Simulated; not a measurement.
# Run report: SrO, single-point calculation

The run: single-point calculation of SrO (2 atoms in the cell). Method and program: independent-particle optics of PBE with spin-orbit coupling bands, plane waves, PAW.

The structure was built on a prototype by a generator. The geometry comes from this level: r2SCAN.

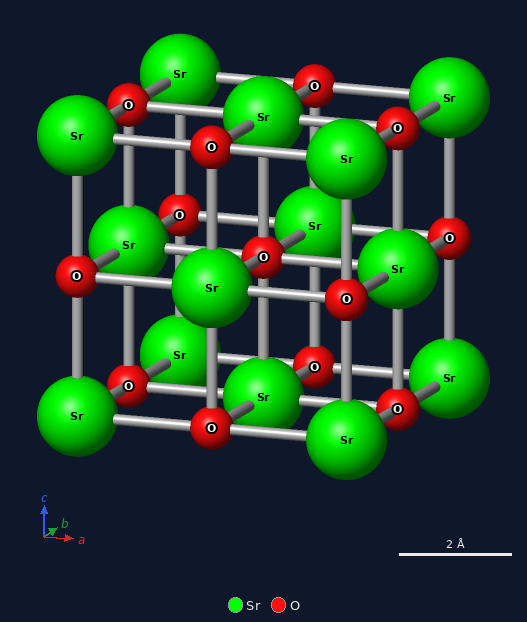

Fig. 1: The structure as given in the input (ball-and-stick view of the cell 4 times as large as that of the calculation, set on its symmetry axes, seen slightly off an axis). An atom can appear more than once, as a periodic image.

Input:
```yaml
crystal:
  lattice:
    - [0.0, 2.5798923266, 2.5798923266]
    - [2.5798923266, 0.0, 2.5798923266]
    - [2.5798923266, 2.5798923266, 0.0]
  atoms:
    - { symbol: Sr, position: [0.0, 0.0, 0.0] }
    - { symbol: O, position: [0.5, 0.5, 0.5] }
kpoints:
  mp_grid: { grid: [6, 6, 6] }
hamiltonian:
  xc: pbe
scf:
  occupations: { method: fixed }
  n_extra_bands: 24
magnetization:
  noncollinear: true
  spin_orbit: true
output:
  optics: { e_range: [0, 17], de: 0.05, sigma: 0.1, bands: scf }
```

Hardware: 4 threads of Arm Neoverse V2, 24 GiB of memory available, shared host.

Launched with:
```bash
dft run input.yaml --threads 4 --pin off --max-ram 3686MiB --backend cpu --events-out ev --progress --plain --runs-dir out
```

Output:
```
scf.n_extra_bands = 24 over 16 filled bands (N_el = 16.0): the run solves 40 bands
Engine: dft, aarch64-unknown-linux-gnu
Pseudopotentials: kind: paw_fr
Pseudopotential: Sr, paw_fr, valence charge 10, recommended cutoff 420 eV (normal), Sr.paw#standard-fr
Pseudopotential: O, paw_fr, valence charge 6, recommended cutoff 420 eV (normal), O.paw#standard-fr
Functional definition: PBE
  parameter kappa = 0.804
  parameter beta = 0.06672455060314922
  exchange = pbe_x(kappa = kappa, mu = beta*pi^2/3)
  correlation = pbe_c(beta = beta)
non-collinear run that drives no moment, with spin-orbit: no starting moment large enough to seed its density (crystal.atoms[].spin), no starting occupations that ask for one, no magnetisation constraint and no magnetic field, so the semilocal B_xc is pinned to zero
Crystal: 2 atoms, lattice volume = 34.343 Å³
Basis set: ecut = 420 eV, 645 PW (Γ)
Bands: 40, of which v1, the nominal top of the filled ones, is band 16 counted from 1 (15 counted from 0)
Symmetry: 48 space group operations + 48 with time reversal
Magnetic group: BNS 225.117 (UNI 1619), of the structure as read, at distance tolerance 3.3e-5 Å
k-points: 16 of 216
Projection manifold: j_resolved (fully-relativistic pseudo-atomic orbitals)
Non-local potential: Sr, projectors of the file, l = 0: 3, l = 1: 4, l = 2: 4
Non-local potential: O, projectors of the file, l = 0: 2, l = 1: 4, l = 2: 2
PAW form: soft (Blöchl's): semilocal exchange-correlation on the pseudo side does not see the compensation charge
PAW one-centre angular grid: Sr, 110 points (default); XC on 64 Gauss nodes
PAW one-centre angular grid: O, 110 points (default); XC on 64 Gauss nodes
Initial density: superposition of atomic densities (chi_scale 0.1, normalization cell, long waves kept (reshape's long-wave potential 0.00 eV rms))
Initial wavefunctions: pseudopotential atomic-orbital guess
Functional: x = pbe(κ = 0.804, μ = 0.2195149727645171), c = pbe(β = 0.06672455060314922)
SCF iter   1: F=—  HF=-4115.629607 eV  |F-HF|=—  |Δ(HF+E_count)|=         —  Δρ=8.42e-2  dr2=2.08e0  dr2_m=0.00e0 (ungated)  ethr=3.10e-3  |M|=0.00e0 ∫|m|=0.00e0 μB  |m|>n=0.0e0 m-floor=0.0e0 τ_xc=0.0e0  β_m=0.30  ⟨swp⟩=5.7  Hψ=1311  notcnv=0  defer=314
preconditioner: auto → none  [insulator: Δε(μ)=2.039 eV  Ē_g=22.603 eV  n_scr=8 (ndim 8)  ℏωp=23.7 eV  f_vac=0.000  ε∞_Penn≈2.1]
SCF iter   2: F=—  HF=-4115.237362 eV  |F-HF|=—  |Δ(HF+E_count)|=   3.92e-1  Δρ=2.75e-2  dr2=3.46e-1  dr2_m=0.00e0 (ungated)  ethr=3.10e-3  |M|=0.00e0 ∫|m|=0.00e0 μB  |m|>n=0.0e0 m-floor=0.0e0 τ_xc=0.0e0  β_m=0.29  ⟨swp⟩=2.8  Hψ=521  notcnv=0  defer=294
SCF iter   3: F=—  HF=-4115.207886 eV  |F-HF|=—  |Δ(HF+E_count)|=   2.95e-2  Δρ=1.79e-2  dr2=1.06e-1  dr2_m=0.00e0 (ungated)  ethr=2.16e-3  |M|=0.00e0 ∫|m|=0.00e0 μB  |m|>n=0.0e0 m-floor=0.0e0 τ_xc=0.0e0  β_m=0.49  ⟨swp⟩=2.4  Hψ=252  notcnv=0  defer=304
SCF iter   4: F=—  HF=-4115.233516 eV  |F-HF|=—  |Δ(HF+E_count)|=   2.56e-2  Δρ=4.23e-3  dr2=4.49e-3  dr2_m=0.00e0 (ungated)  ethr=6.63e-4  |M|=0.00e0 ∫|m|=0.00e0 μB  |m|>n=0.0e0 m-floor=0.0e0 τ_xc=0.0e0  β_m=0.61  ⟨swp⟩=2.5  Hψ=312  notcnv=0  defer=316
SCF iter   5: F=—  HF=-4115.237895 eV  |F-HF|=—  |Δ(HF+E_count)|=   4.38e-3  Δρ=6.81e-4  dr2=1.85e-4  dr2_m=0.00e0 (ungated)  ethr=2.81e-5  |M|=0.00e0 ∫|m|=0.00e0 μB  |m|>n=0.0e0 m-floor=0.0e0 τ_xc=0.0e0  β_m=0.64  ⟨swp⟩=3.1  Hψ=307  notcnv=0  defer=318
SCF iter   6: F=—  HF=-4115.237943 eV  |F-HF|=—  |Δ(HF+E_count)|=   4.79e-5  Δρ=9.30e-5  dr2=1.89e-6  dr2_m=0.00e0 (ungated)  ethr=1.16e-6  |M|=0.00e0 ∫|m|=0.00e0 μB  |m|>n=0.0e0 m-floor=0.0e0 τ_xc=0.0e0  β_m=0.82  ⟨swp⟩=2.4  Hψ=285  notcnv=0  defer=318
SCF iter   7: F=—  HF=-4115.237946 eV  |F-HF|=—  |Δ(HF+E_count)|=   3.46e-6  Δρ=1.72e-5  dr2=1.43e-7  dr2_m=0.00e0 (ungated)  ethr=1.18e-8  |M|=0.00e0 ∫|m|=0.00e0 μB  |m|>n=0.0e0 m-floor=0.0e0 τ_xc=0.0e0  β_m=0.77  ⟨swp⟩=2.0  Hψ=441  notcnv=0  defer=294
SCF iter   8: F=—  HF=-4115.237946 eV  |F-HF|=—  |Δ(HF+E_count)|=   3.06e-8  Δρ=4.85e-6  dr2=1.26e-8  dr2_m=0.00e0 (ungated)  ethr=8.94e-10  |M|=0.00e0 ∫|m|=0.00e0 μB  |m|>n=0.0e0 m-floor=0.0e0 τ_xc=0.0e0  β_m=0.88  ⟨swp⟩=2.4  Hψ=285  notcnv=0  defer=294
SCF iter   9: F=—  HF=-4115.237946 eV  |F-HF|=—  |Δ(HF+E_count)|=   3.11e-9  Δρ=2.56e-7  dr2=2.04e-11  dr2_m=0.00e0 (ungated)  ethr=7.88e-11  |M|=0.00e0 ∫|m|=0.00e0 μB  |m|>n=0.0e0 m-floor=0.0e0 τ_xc=0.0e0  β_m=0.86  ⟨swp⟩=2.6  Hψ=262  notcnv=0  defer=294
SCF iter  10: F=-4115.237946 eV  HF=-4115.237946 eV  |F-HF|=3.64e-12  |Δ(HF+E_count)|=  9.09e-12  Δρ=3.69e-8  dr2=2.90e-13  dr2_m=0.00e0 (ungated)  ethr=1.00e-12  |M|=0.00e0 ∫|m|=0.00e0 μB  |m|>n=0.0e0 m-floor=0.0e0 τ_xc=0.0e0  ⟨swp⟩=14.4  Hψ=2510  notcnv=0
SCF 1 converged in 10 iterations: F = -4115.237946 eV  dr2 = 2.90e-13
  greatest PAW one-centre occupation: 0.987 electrons in one spin orbital (limit 2), on the Sr atom at site 0 (counted from 0), in its partial waves of l = 0
```

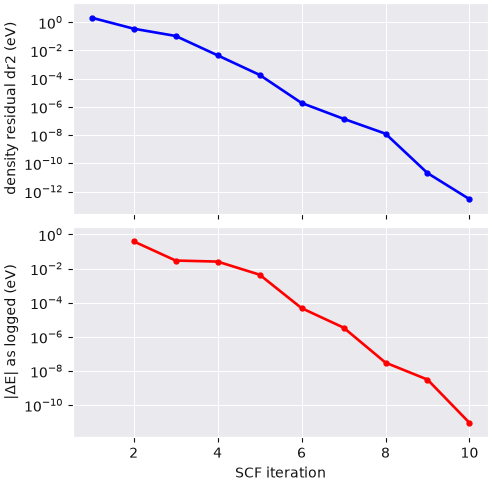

Fig. 2: Convergence of the self-consistent field: density residual dr2 and size of the energy change against the SCF iteration. The residual falls at every step.

```
Optics k sum: 0 of 16 k-points
Optics k sum: 1 of 16 k-points
Optics k sum: 2 of 16 k-points
Optics k sum: 3 of 16 k-points
Optics k sum: 4 of 16 k-points
Optics k sum: 5 of 16 k-points
Optics k sum: 6 of 16 k-points
Optics k sum: 7 of 16 k-points
Optics k sum: 8 of 16 k-points
Optics k sum: 9 of 16 k-points
Optics k sum: 10 of 16 k-points
Optics k sum: 11 of 16 k-points
Optics k sum: 12 of 16 k-points
Optics k sum: 13 of 16 k-points
Optics k sum: 14 of 16 k-points
Optics k sum: 15 of 16 k-points
Optics k sum: 16 of 16 k-points
Optics k sum: 0 of 16 k-points
Optics k sum: 1 of 16 k-points
Optics k sum: 2 of 16 k-points
Optics k sum: 3 of 16 k-points
Optics k sum: 4 of 16 k-points
Optics k sum: 5 of 16 k-points
Optics k sum: 6 of 16 k-points
Optics k sum: 7 of 16 k-points
Optics k sum: 8 of 16 k-points
Optics k sum: 9 of 16 k-points
Optics k sum: 10 of 16 k-points
Optics k sum: 11 of 16 k-points
Optics k sum: 12 of 16 k-points
Optics k sum: 13 of 16 k-points
Optics k sum: 14 of 16 k-points
Optics k sum: 15 of 16 k-points
Optics k sum: 16 of 16 k-points
SCF converged after 10 iterations
Magnetization: |M| = 0.0000 μB,  M = (+0.0000, +0.0000, +0.0000) μB
Absolute magnetization: 0.0000 μB (∫|m|)
  site 0: m = (+0.0000, +0.0000, +0.0000) μB, |m| = 0.0000 μB  (R = 1.06 Å)
  site 1: m = (+0.0000, +0.0000, +0.0000) μB, |m| = 0.0000 μB  (R = 1.06 Å)
Free energy (F): -4115.237946 eV
Harris-Foulkes:  -4115.237946 eV  (|F-HF|=3.64e-12)
Internal energy: -4115.237946 eV  (E = F + TS)
E sigma→0 (E₀):  -4115.237946 eV
Fermi energy:    7.845068 eV
--- Per-component energies (eV) ---
  E_band       = -59.992158
  E_kinetic    = 422.867452
  E_local      = -868.997109  (includes V_loc(G=0)·N_el)
  E_nonlocal   = 250.191809
  E_hartree    = 235.507045
  E_xc         = -249.309683
  E_vxc        = -259.111506  (∫ρ·V_xc dr)
  E_paw        = -2852.957402  (= ΣΔE_a)
  E_vpaw       = -75.959310  (= ΣTr[D̂ρ^β])
  E_aug_tail   = 0.002405  (compensation charges beyond the density's cutoff)
  E_ewald      = -1052.542463
  E_smearing   = -0.000000  (= −TS)
  E_closure    = 0.000000  (closes the sum)
  Σ components = -4115.237946   (vs F -4115.237946, Δ=0.00e0)
--- Band table (eV; the first three rows and the last of 16) ---
  k-point 0: bands = ["-24.5102", "-24.5102", "-7.2252", "-7.2252", "-6.9649", "-6.9649", "-5.7915", "-5.7915", "-5.7915", "-5.7915", "7.7839", "7.7839", "7.8451", "7.8451", "7.8451", "7.8451", "11.7584", "11.7584", "14.0494", "14.0494", "14.0494", "14.0494", "14.0874", "14.0874", "16.2127", "16.2127", "16.2127", "16.2127", "20.2352", "20.2352", "30.7718", "30.7718", "30.7905", "30.7905", "30.7905", "30.7905", "32.6948", "32.6948", "32.6948", "32.6948"]
  k-point 1: bands = ["-24.4776", "-24.4776", "-7.8441", "-7.8441", "-6.7368", "-6.7368", "-5.8124", "-5.8124", "-5.5026", "-5.5026", "7.1150", "7.1150", "7.4956", "7.4956", "7.5269", "7.5269", "12.9008", "12.9008", "13.8456", "13.8456", "14.5707", "14.5707", "14.5976", "14.5976", "16.8857", "16.8857", "16.8977", "16.8977", "21.8786", "21.8786", "28.5301", "28.5301", "29.6021", "29.6021", "29.6775", "29.6775", "30.7161", "30.7161", "31.4239", "31.4239"]
  k-point 2: bands = ["-24.4113", "-24.4113", "-8.5088", "-8.5088", "-6.6967", "-6.6967", "-5.8534", "-5.8534", "-5.0816", "-5.0816", "6.1117", "6.1117", "6.9619", "6.9619", "6.9812", "6.9812", "14.0085", "14.0085", "15.0204", "15.0204", "15.8361", "15.8361", "15.8736", "15.8736", "18.4039", "18.4039", "18.4416", "18.4416", "23.4626", "23.4626", "25.5127", "25.5127", "25.6281", "25.6281", "26.8160", "26.8160", "28.9885", "28.9885", "31.5660", "31.5660"]
  k-point 15: bands = ["-24.3380", "-24.3380", "-7.8996", "-7.8996", "-7.2162", "-7.2162", "-6.4566", "-6.4566", "-5.6546", "-5.6546", "6.9653", "6.9653", "7.3655", "7.3655", "7.5101", "7.5101", "12.4930", "12.4930", "15.3732", "15.3732", "16.2492", "16.2492", "18.7917", "18.7917", "18.9061", "18.9061", "20.6735", "20.6735", "21.1579", "21.1579", "23.2071", "23.2071", "25.0579", "25.0579", "28.1293", "28.1293", "28.8217", "28.8217", "31.2046", "31.2046"]
```

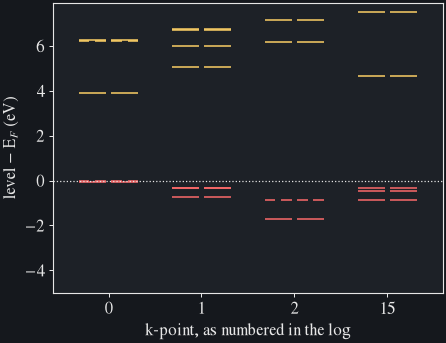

Fig. 3: Kohn–Sham levels near the Fermi level (dotted) at the few k-points that the log prints; levels within 0.02 eV of each other stand side by side. Among these points the highest filled and lowest empty levels are 3.91 eV apart; the gap on the full mesh, 3.30 eV, has an edge at a point that isn't printed.

Summary:

| quantity | value |
| --- | --- |
| outcome | converged |
| space group (tolerance 0.01 Å) | Fm-3m (225) |
| electrons treated | 16 |
| free energy | −4115.2379 eV |
| Fermi energy | 7.845 eV |
| gap on the k-point mesh | 3.30 eV |
| net moment of the cell | 0.00 μB |
| integrated absolute moment | 0.00 μB |
| wall time | 4.5 s (CPU time 17 s) |
| peak memory | 0.64 GiB |
